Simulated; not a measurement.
# Run report: CH7AlS, geometry relaxation

- system: CH7AlS
- method: RKS revPBE-D4/6-31G*

The input holds or restrains some coordinates. It belongs to a series of runs on one base structure; here: pulled along the bonds that form and break, towards end B. Figures and captions count atoms from 1; the log counts them from 0 in places.

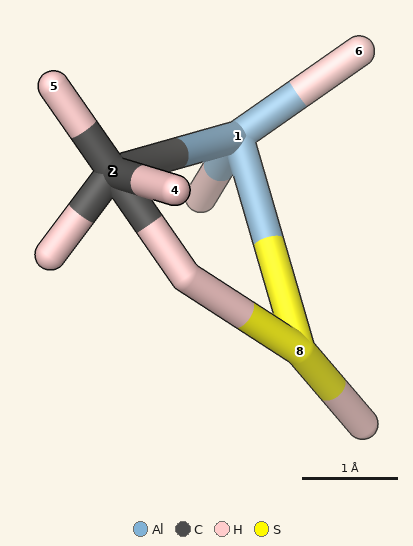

Figure 1. The input geometry (stick view, seen at a tilt; atoms are numbered from 1 in the order of the input). Sticks mark near contacts.

Summary:

| quantity | value |
| --- | --- |
| outcome | converged under the restraints of the input |
| total energy | −18579.8097 eV |
| mean-field energy | −18579.3624 eV |
| largest force (length of the vector) at the end, held atoms and coordinates included | 0.385 eV/Å |
| hardware | 1 thread of Arm Neoverse V2, 24 GiB of memory available, shared host |
| wall time | 25 s |
| peak memory | 0.13 GiB |

The input:
```yaml
crystal:
  periodic: [false, false, false]
  atoms:
    - { symbol: Al, position_ang: [0.0, 0.0, 0.0] }
    - { symbol: C, position_ang: [0.0, 0.0, 2.32] }
    - { symbol: H, position_ang: [-0.9996, -0.3092, 2.6905] }
    - { symbol: H, position_ang: [0.7676, -0.7111, 2.6905] }
    - { symbol: H, position_ang: [0.232, 1.0203, 2.6905] }
    - { symbol: H, position_ang: [1.351, 0.0, -0.78] }
    - { symbol: H, position_ang: [-1.351, 0.0, -0.78] }
    - { symbol: S, position_ang: [-0.3279, -2.4072, 0.8072] }
    - { symbol: H, position_ang: [-0.8871, -3.1733, -0.2225] }
    - { symbol: H, position_ang: [-0.1781, -1.3077, 2.0282] }
basis:
  gaussian: { orbitals: "6-31G*" }
hamiltonian:
  xc: revpbe
  dispersion: d4
relax:
  f_tol: 0.15
  max_steps: 25
  restrain:
    - { distance: [0, 7], at: 2.26, k: 30.0 }
    - { distance: [9, 1], at: 1.11, k: 30.0 }
    - { distance: [0, 1], at: 3.17, k: 30.0 }
    - { distance: [9, 7], at: 2.6, k: 30.0 }
output:
  orbitals: {}
```

Run as:
```bash
dft run input.yaml --threads 1 --pin off --max-ram 2048MiB --backend cpu --events-out ev --progress --plain --runs-dir out
```

Log:
```
The last accepted step is kept in [file] (removed where the run ends without a failure and the disk answers)
Engine: dft, aarch64-unknown-linux-gnu
Functional definition: revPBE
  parameter kappa = 1.245
  parameter beta = 0.06672455060314922
  exchange = pbe_x(kappa = kappa, mu = beta*pi^2/3)
  correlation = pbe_c(beta = beta)
905 factors; their error is unknown
mean field evaluation 1: about -18569.7326 eV, gradient 4.7e1 eV
mean field evaluation 2: about -18561.3743 eV, gradient 6.7e1 eV
mean field evaluation 4: about -18575.3024 eV, gradient 4.3e0 eV
mean field evaluation 8: about -18575.3326 eV, gradient 1.7e-1 eV
mean field evaluation 16: about -18575.3327 eV, gradient 4.2e-5 eV
mean field -18575.33266392 eV, -682.6308845865 hartree, gradient 4.2e-5 eV, S^2 0.000000; 0 other end points of the search recorded, 0 dependent functions left out
the calculation of the forces begins
reference -18575.33271553 eV, -682.6308864829 hartree; 21, 21 occupied and 46, 46 virtual orbitals, 905 factors
relax step   1: F+E_penalty+E_count = -18575.87796915 eV  Δ(F+E_penalty+E_count) = +0.000e0 eV  max|allowed force component| = 1.858e0 eV/Å  E_restraint = 26.60382195 eV  max|allowed force component, restraints' pulls added| = 2.620e1 eV/Å  Δτ_max = 0.0000 Å  (25 SCF iters, accepted)
  distance Al 0 - S 7 = 2.5600 Å
  distance H 9 - C 1 = 1.3516 Å
  distance Al 0 - C 1 = 2.3200 Å
  distance H 9 - S 7 = 1.6499 Å
these checks for a lower state are left out or cut short: starts, cluster_reference, orbital_swaps, neighbouring_geometries, increment
905 factors; their error is unknown
mean field -18575.00950771 eV, -682.6190088146 hartree, gradient 2.1e-5 eV, S^2 0.000000; 0 other end points of the search recorded, 0 dependent functions left out
[... from here on the field's lines of each further geometry are left out, up to the last ...]
relax step   2: F+E_penalty+E_count = -18575.53144752 eV  Δ(F+E_penalty+E_count) = +3.465e-1 eV  max|allowed force component| = 2.523e0 eV/Å  E_restraint = 11.14798108 eV  max|allowed force component, restraints' pulls added| = 1.537e1 eV/Å  Δτ_max = 0.1950 Å  (32 SCF iters, accepted)
relax step   3: F+E_penalty+E_count = -18575.28856110 eV  Δ(F+E_penalty+E_count) = +2.429e-1 eV  max|allowed force component| = 4.072e0 eV/Å  E_restraint = 2.50653910 eV  max|allowed force component, restraints' pulls added| = 7.309e0 eV/Å  Δτ_max = 0.1947 Å  (32 SCF iters, accepted)
relax step   4: F+E_penalty+E_count = -18576.73458872 eV  Δ(F+E_penalty+E_count) = -1.446e0 eV  max|allowed force component| = 4.580e0 eV/Å  E_restraint = 0.22452892 eV  max|allowed force component, restraints' pulls added| = 2.596e0 eV/Å  Δτ_max = 0.1941 Å  (33 SCF iters, accepted)
relax step   5: F+E_penalty+E_count = -18578.57888964 eV  Δ(F+E_penalty+E_count) = -1.844e0 eV  max|allowed force component| = 2.581e0 eV/Å  E_restraint = 0.02190724 eV  max|allowed force component, restraints' pulls added| = 2.692e0 eV/Å  Δτ_max = 0.1951 Å  (31 SCF iters, accepted)
relax step   6: F+E_penalty+E_count = -18579.43339127 eV  Δ(F+E_penalty+E_count) = -8.545e-1 eV  max|allowed force component| = 2.057e0 eV/Å  E_restraint = 0.04028063 eV  max|allowed force component, restraints' pulls added| = 2.833e0 eV/Å  Δτ_max = 0.1947 Å  (26 SCF iters, accepted)
relax step   7: F+E_penalty+E_count = -18579.68789447 eV  Δ(F+E_penalty+E_count) = -2.545e-1 eV  max|allowed force component| = 9.005e-1 eV/Å  E_restraint = 0.01453300 eV  max|allowed force component, restraints' pulls added| = 1.151e0 eV/Å  Δτ_max = 0.1949 Å  (26 SCF iters, accepted)
relax step   8: F+E_penalty+E_count = -18579.76129441 eV  Δ(F+E_penalty+E_count) = -7.340e-2 eV  max|allowed force component| = 6.502e-1 eV/Å  E_restraint = 0.00970815 eV  max|allowed force component, restraints' pulls added| = 4.856e-1 eV/Å  Δτ_max = 0.2000 Å  (26 SCF iters, accepted)
relax step   9: F+E_penalty+E_count = -18579.79084929 eV  Δ(F+E_penalty+E_count) = -2.955e-2 eV  max|allowed force component| = 3.638e-1 eV/Å  E_restraint = 0.00473274 eV  max|allowed force component, restraints' pulls added| = 1.809e-1 eV/Å  Δτ_max = 0.2000 Å  (26 SCF iters, accepted)
relax step  10: F+E_penalty+E_count = -18579.80329750 eV  Δ(F+E_penalty+E_count) = -1.245e-2 eV  max|allowed force component| = 3.646e-1 eV/Å  E_restraint = 0.00570745 eV  max|allowed force component, restraints' pulls added| = 2.777e-1 eV/Å  Δτ_max = 0.2000 Å  (25 SCF iters, accepted)
the calculation of the forces begins
reference -18579.36242903 eV, -682.7789757226 hartree; 21, 21 occupied and 46, 46 virtual orbitals, 905 factors
relax step  11: F+E_penalty+E_count = -18579.80966845 eV  Δ(F+E_penalty+E_count) = -6.371e-3 eV  max|allowed force component| = 3.622e-1 eV/Å  E_restraint = 0.00458838 eV  max|allowed force component, restraints' pulls added| = 4.616e-2 eV/Å  Δτ_max = 0.0708 Å  (26 SCF iters, accepted)
  distance Al 0 - S 7 = 2.2475 Å
  distance H 9 - C 1 = 1.1102 Å
  distance Al 0 - C 1 = 3.1670 Å
  distance H 9 - S 7 = 2.6119 Å
905 factors; their error is unknown
mean field evaluation 96: about -18579.3891 eV, gradient 2.0e0 eV
```

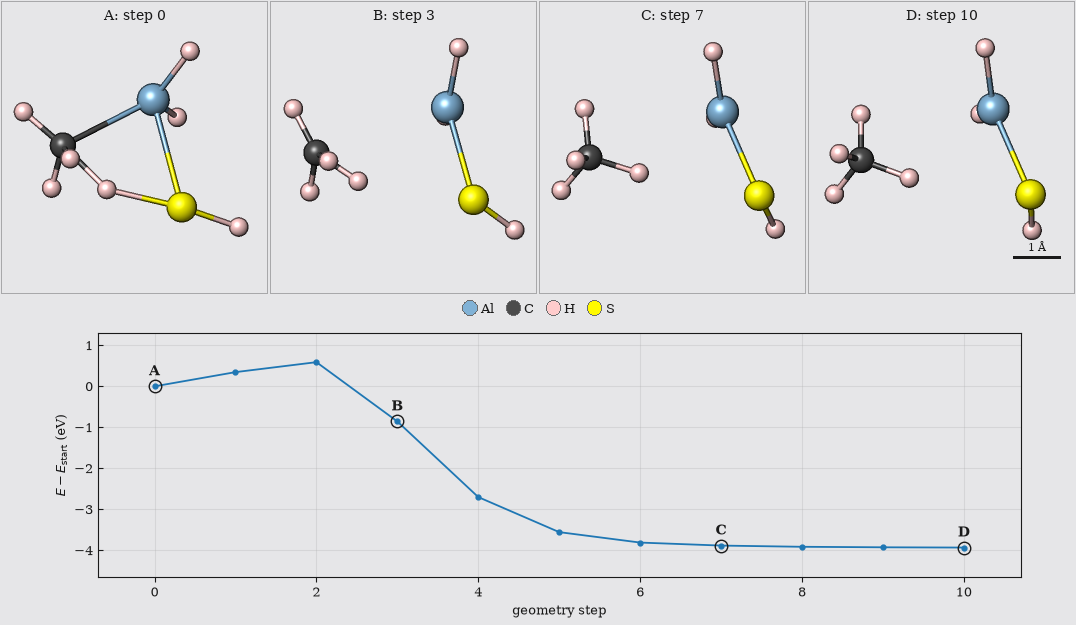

Figure 2. Frames of the restrained relaxation (ball-and-stick view, seen at a tilt) above the curves, on which the letters mark them (the first geometry is step 0 here and step 1 in the log).

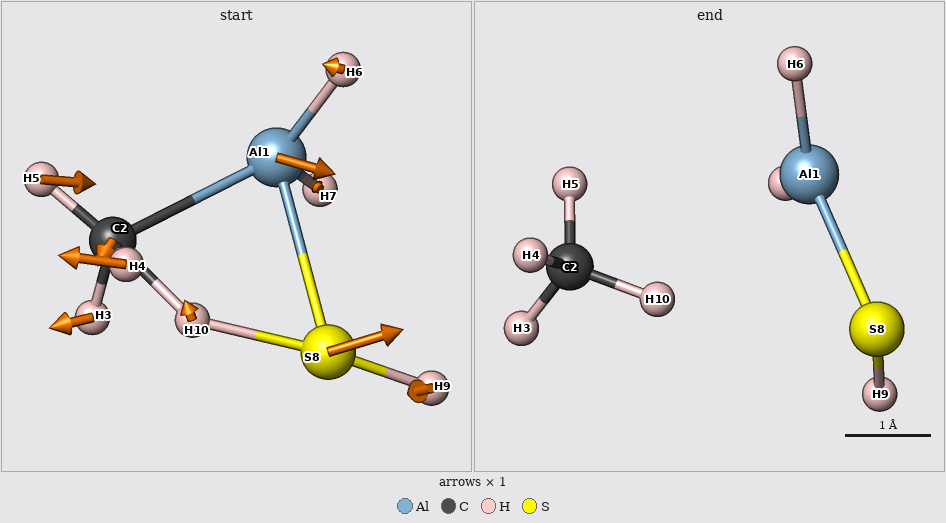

Figure 3. Before (left) and after (right) the restrained relaxation, at one scale (ball-and-stick view, seen at a tilt). The orange arrows give the displacements, at true length. After 10 geometry steps the energy has fallen by 3.932 eV. Largest force component: 1.9 eV/Å at the start, 0.36 eV/Å at the end. The largest move after the best rigid fit is that of S8, 0.94 Å. Largest moves by element: S 0.94 Å, H 0.82 Å, Al 0.73 Å, C 0.40 Å. Among the contacts that change: S8–H10 1.650 → 2.612 Å, Al1–C2 2.320 → 3.167 Å, Al1–S8 2.560 → 2.247 Å, C2–H10 1.352 → 1.110 Å. Among the angles that change: H5–C2–H10 171.5° → 111.8°, H4–C2–H10 62.8° → 108.5°, H3–C2–H10 71.6° → 109.0°. (Atoms are counted from 1 in the order of the input.)

```
mean field -18579.36237677 eV, -682.7789738022 hartree, gradient 1.4e-5 eV, S^2 0.000000; 1 other end points of the search recorded, 0 dependent functions left out
the calculation of the forces begins
reference -18579.36242903 eV, -682.7789757226 hartree; 21, 21 occupied and 46, 46 virtual orbitals, 905 factors
Total energy: -18579.80972071 eV, -682.7954133886 hartree
Atom 0 at     0.022250    -0.541494    -0.476278 Å, force    -0.009941    -0.342118     0.154961 eV/Å
Atom 1 at    -0.044697    -0.205782     2.672216 Å, force     0.029418    -0.049632    -0.092872 eV/Å
Atom 2 at    -0.988103    -0.211824     3.237705 Å, force    -0.022870     0.006542     0.015871 eV/Å
Atom 3 at     0.814227    -0.237761     3.360243 Å, force    -0.003668     0.009160    -0.000004 eV/Å
Atom 4 at     0.013239     0.728230     2.083501 Å, force    -0.005494    -0.002080    -0.011261 eV/Å
Atom 5 at     1.444124     0.176916    -0.549643 Å, force     0.005195    -0.002611    -0.008323 eV/Å
Atom 6 at    -1.394724     0.142141    -0.764083 Å, force     0.009364     0.003608     0.001328 eV/Å
Atom 7 at     0.048491    -2.740641    -0.013371 Å, force     0.010885     0.130106    -0.362180 eV/Å
Atom 8 at    -1.299837    -2.892849    -0.128137 Å, force     0.005525     0.010262     0.015841 eV/Å
Atom 9 at    -0.008070    -1.105137     2.022247 Å, force    -0.018414     0.236761     0.286641 eV/Å
Dipole moment:    -0.201896     0.221208     0.067754 e Å
```

Trajectory as extended XYZ (Å, eV, eV/Å), 11 frames, from step=1 to step=11:
```
10
Properties=species:S:1:pos:R:3:forces:R:3 step=1 energy=-18575.87797
Al    0.0000    0.0000    0.0000   -0.1817  -1.8580   1.6051
C     0.0000    0.0000    2.3200   -0.6485  -0.2894  -1.4050
H    -0.9996   -0.3092    2.6905   -0.0864   0.7955   0.6409
H     0.7676   -0.7111    2.6905    0.7280   0.5190   1.0381
H     0.2320    1.0203    2.6905    0.1751  -0.4123  -0.0180
H     1.3510    0.0000   -0.7800    0.6466   0.4046  -0.0543
H    -1.3510    0.0000   -0.7800   -0.6505   0.6103  -0.0850
S    -0.3279   -2.4072    0.8072    1.2477  -0.4607  -1.4673
H    -0.8871   -3.1733   -0.2225   -0.3265   0.5013   1.0961
H    -0.1781   -1.3077    2.0282   -0.9038   0.1896  -1.3507
10
Properties=species:S:1:pos:R:3:forces:R:3 step=2 energy=-18575.53145
Al   -0.0105   -0.1052   -0.1445   -0.1222  -2.1298   2.0809
C    -0.0057   -0.0066    2.4691   -0.4518  -0.9509  -2.2154
H    -1.0174   -0.3040    2.7136   -0.8647   0.5954   1.6648
H     0.7867   -0.7134    2.7175    1.1913   0.2014   2.0463
H     0.2377    1.0283    2.7044    0.2325   0.0616  -0.3284
H     1.3680    0.0041   -0.7889    1.0483   0.5207  -0.2746
H    -1.3713    0.0069   -0.7909   -1.2486   0.8082  -0.4742
S    -0.3018   -2.4409    0.6440    1.5021   1.1901   0.8116
H    -0.9087   -3.1912   -0.2421   -0.9304  -0.6655  -0.7884
H    -0.1702   -1.1662    2.1621   -0.3565   0.3689  -2.5227
10
Properties=species:S:1:pos:R:3:forces:R:3 step=3 energy=-18575.28856
Al   -0.0207   -0.2462   -0.2785   -0.1363  -1.9657   1.4301
C    -0.0093   -0.0063    2.6139    0.0333  -0.1224  -0.8536
H    -1.0409   -0.2905    2.7680   -0.9834   0.5975   2.2649
H     0.8141   -0.7085    2.7795    1.0780   0.3421   2.6239
H     0.2441    1.0415    2.6904    0.1636   0.1916  -0.9067
H     1.3936    0.0178   -0.7963    0.9311   0.5668  -0.1615
H    -1.4048    0.0295   -0.8048   -1.2319   0.9298  -0.4933
S    -0.2641   -2.4694    0.4759    2.1576   1.7454   2.1817
H    -0.9378   -3.2211   -0.2854   -1.7415  -1.4499  -2.0133
H    -0.1672   -1.0349    2.2817   -0.2705  -0.8352  -4.0722
10
Properties=species:S:1:pos:R:3:forces:R:3 step=4 energy=-18576.73459
Al   -0.0355   -0.4100   -0.3815   -0.1703  -1.0271   0.3989
C    -0.0030    0.0126    2.7068   -0.1445  -1.6158   0.3532
H    -1.0500   -0.2515    2.9232   -0.1202   0.9096   2.4031
H     0.8340   -0.6777    2.9497    0.3152   0.9824   2.5961
H     0.2460    1.0661    2.6404    0.0461  -0.0092  -1.2415
H     1.4207    0.0496   -0.7907    0.1624   0.2922   0.1387
H    -1.4492    0.0852   -0.8213   -0.3784   0.5396  -0.1557
S    -0.1766   -2.5620    0.3410    1.8671   0.7239   1.4153
H    -1.0036   -3.2523   -0.3664   -1.5243  -0.7072  -1.3284
H    -0.1759   -0.9483    2.2433   -0.0529  -0.0884  -4.5797
10
Properties=species:S:1:pos:R:3:forces:R:3 step=5 energy=-18578.57889
Al   -0.0481   -0.5030   -0.4095   -0.0485  -0.5245  -0.0532
C    -0.0028    0.0025    2.7422   -0.4636  -2.5807   0.2119
H    -1.0413   -0.2084    3.0982    0.6994   0.8322   1.4698
H     0.8365   -0.6333    3.1318   -0.4293   1.1132   1.3965
H     0.2436    1.0581    2.5841   -0.0652  -0.2855  -0.7807
H     1.4163    0.0648   -0.7734   -0.1950   0.0771   0.2612
H    -1.4600    0.1138   -0.8256   -0.0016   0.1724   0.0312
S    -0.0759   -2.6655    0.2438    0.8784   0.0110   0.3039
H    -1.0752   -3.2562   -0.4162   -0.6457   0.0766  -0.3589
H    -0.1861   -0.8611    2.0690    0.2711   1.1083  -2.4817
10
Properties=species:S:1:pos:R:3:forces:R:3 step=6 energy=-18579.43339
Al   -0.0567   -0.5671   -0.4114    0.1307  -0.2326  -0.2348
C    -0.0096   -0.0278    2.7441   -0.5869  -2.0574  -0.0805
H    -1.0187   -0.1782    3.2269    0.9575   0.5341   0.3317
H     0.8223   -0.5975    3.2493   -0.6404   0.8262   0.2160
H     0.2352    1.0291    2.5422   -0.0894  -0.3516  -0.2699
H     1.4007    0.0726   -0.7368   -0.3042  -0.0360   0.2704
H    -1.4584    0.1217   -0.8173    0.1248  -0.0719   0.1175
S     0.0133   -2.7457    0.1766   -0.2169  -0.2057  -0.4175
H    -1.1333   -3.2242   -0.4254    0.2784   0.3715   0.2539
H    -0.1879   -0.7711    1.8963    0.3464   1.2234  -0.1867
10
Properties=species:S:1:pos:R:3:forces:R:3 step=7 energy=-18579.68789
Al   -0.0531   -0.6079   -0.4550    0.2660  -0.0429   0.1485
C    -0.0140   -0.0759    2.6837   -0.1724  -0.9005   0.7039
H    -0.9701   -0.1382    3.2616    0.4429   0.2903  -0.2351
H     0.8009   -0.5152    3.3199   -0.3518   0.5046  -0.3421
H     0.2143    0.9609    2.3778   -0.0365  -0.2794  -0.0742
H     1.3841    0.1397   -0.5546   -0.2948  -0.1459   0.0423
H    -1.4627    0.1006   -0.7676    0.0761  -0.1216  -0.0293
S     0.0397   -2.7821    0.1216   -0.4987  -0.1019  -0.6315
H    -1.1921   -3.1439   -0.4060    0.4834   0.2265   0.3084
H    -0.1400   -0.8260    1.8629    0.0857   0.5708   0.1091
10
Properties=species:S:1:pos:R:3:forces:R:3 step=8 energy=-18579.76129
Al   -0.0390   -0.5572   -0.4319    0.1601  -0.6502   0.1511
C    -0.0187   -0.1298    2.6958   -0.0837  -0.2355  -0.2238
H    -0.9603   -0.0977    3.2758    0.1917   0.1174  -0.0603
H     0.8281   -0.4429    3.3395   -0.1748   0.2187  -0.1567
H     0.1829    0.8488    2.2152    0.0026  -0.1170   0.2538
H     1.3697    0.1589   -0.4770    0.1267   0.1652   0.0181
H    -1.4516    0.0369   -0.8109   -0.2214   0.1504  -0.0520
S     0.0657   -2.7521    0.0561   -0.4545   0.0117  -0.5172
H    -1.2302   -3.0277   -0.3391    0.4341   0.1145   0.2008
H    -0.1397   -0.9253    1.9209    0.0192   0.2248   0.3861
10
Properties=species:S:1:pos:R:3:forces:R:3 step=9 energy=-18579.79085
Al    0.0225   -0.5727   -0.4830   -0.1761  -0.2728   0.2773
C    -0.0385   -0.1782    2.6589   -0.0445  -0.0672  -0.0702
H    -0.9564   -0.1163    3.2616   -0.0343  -0.0171   0.0101
H     0.8257   -0.3847    3.3044    0.0676  -0.0213   0.0654
H     0.1266    0.7878    2.1554   -0.0118   0.0238  -0.0929
H     1.3827    0.2506   -0.4360    0.0990  -0.0576  -0.0756
H    -1.4132    0.0610   -0.8008    0.0254  -0.0118  -0.0443
S     0.0641   -2.7671    0.0053    0.0857   0.1057  -0.3638
H    -1.2753   -2.9454   -0.1625    0.0107   0.0376  -0.0072
H    -0.1314   -1.0231    1.9411   -0.0216   0.2808   0.3011
10
Properties=species:S:1:pos:R:3:forces:R:3 step=10 energy=-18579.80330
Al   -0.0018   -0.5554   -0.4687   -0.0089  -0.3375   0.1508
C    -0.0242   -0.1872    2.6765    0.0793  -0.1792   0.0275
H    -0.9938   -0.2138    3.2025    0.0748  -0.0017  -0.0501
H     0.8058   -0.2453    3.4047   -0.1131   0.0432  -0.0872
H     0.0620    0.7634    2.1209   -0.0011  -0.0089  -0.0288
H     1.4113    0.1817   -0.5049    0.0131  -0.0072  -0.0131
H    -1.4168    0.1126   -0.8029    0.0124   0.0007   0.0072
S     0.0251   -2.7536    0.0023    0.0537   0.1491  -0.3646
H    -1.3109   -2.9156   -0.1926   -0.0441  -0.0044   0.0212
H     0.0503   -1.0749    2.0066   -0.0662   0.3458   0.3370
10
Properties=species:S:1:pos:R:3:forces:R:3 step=11 energy=-18579.80967
Al    0.0222   -0.5415   -0.4763   -0.0099  -0.3421   0.1550
C    -0.0447   -0.2058    2.6722    0.0294  -0.0496  -0.0929
H    -0.9881   -0.2118    3.2377   -0.0229   0.0065   0.0159
H     0.8142   -0.2378    3.3602   -0.0037   0.0092   0.0000
H     0.0132    0.7282    2.0835   -0.0055  -0.0021  -0.0113
H     1.4441    0.1769   -0.5496    0.0052  -0.0026  -0.0083
H    -1.3947    0.1421   -0.7641    0.0094   0.0036   0.0013
S     0.0485   -2.7406   -0.0134    0.0109   0.1301  -0.3622
H    -1.2998   -2.8928   -0.1281    0.0055   0.0103   0.0158
H    -0.0081   -1.1051    2.0222   -0.0184   0.2368   0.2866
```

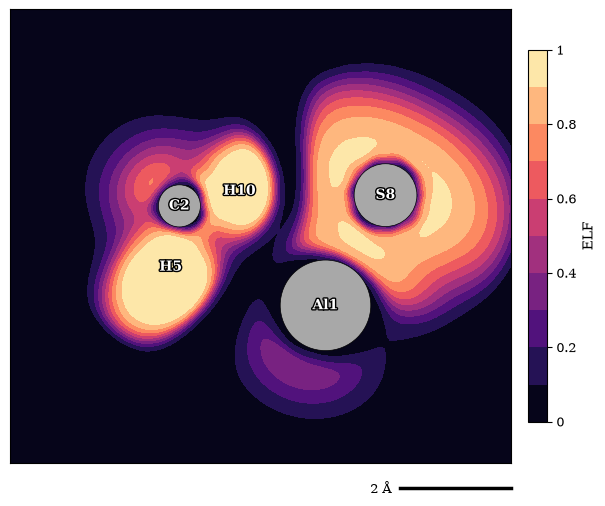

Figure 4. Electron localisation function on the plane of atoms H5, C2 and H10. Grey discs, where drawn, cover atomic cores. Al1···H10 (2.56 Å): the ELF is only about 0.15 between them (a non-bonded, intermolecular contact). Al–S (2.25 Å): the ELF peaks at about 0.90 in the valence shell of S, 0.9 Å from its nucleus, and is about 0.90 at the midpoint.

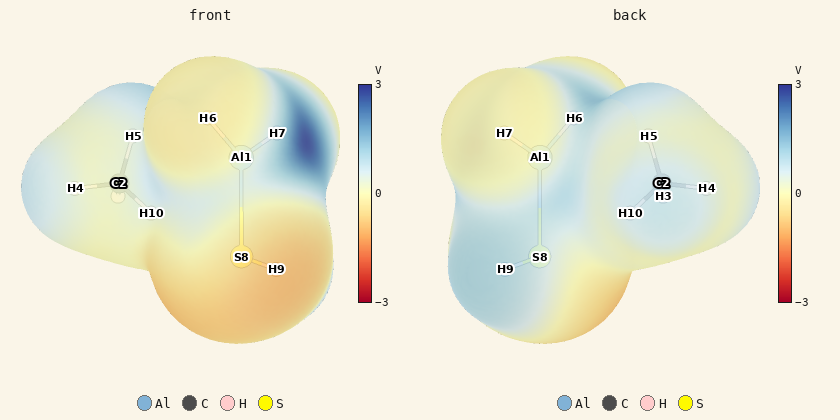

Figure 5. The electrostatic potential painted on the density surface at 0.002 e/bohr³, seen at a tilt and from behind; the colour scale runs from red (negative) to blue (positive).
